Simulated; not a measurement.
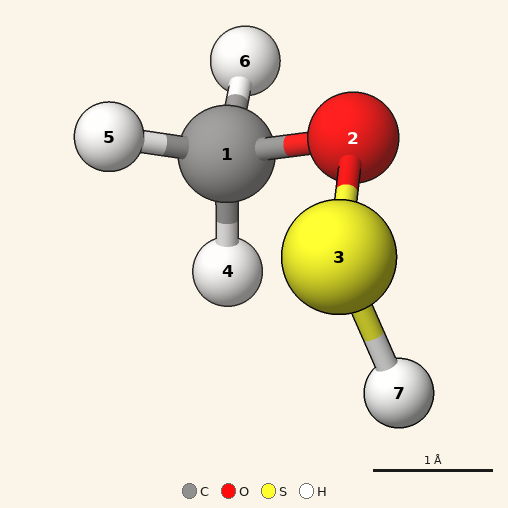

Atoms carry their numbers in the input. Computed geometry: PBE-D4/def2-SVP optimisation. No frequency run is at hand to confirm it as a minimum.

Estimate the angles O2–C1–H4, O2–C1–H5, O2–C1–H6, H4–C1–H5, H4–C1–H6, H5–C1–H6, C1–O2–S3, O2–S3–H7.

```
   angle  degrees
O2–C1–H4    112.0
O2–C1–H5    112.5
O2–C1–H6    105.9
H4–C1–H5    108.4
H4–C1–H6    108.7
H5–C1–H6    109.2
C1–O2–S3    114.2
O2–S3–H7     98.4
```

Run time: the run behind this (7 atoms in its input) needed 8.5 s of wall time on 2 threads of Arm Neoverse V1. The host was shared, so the time is rough. The program was a development build.
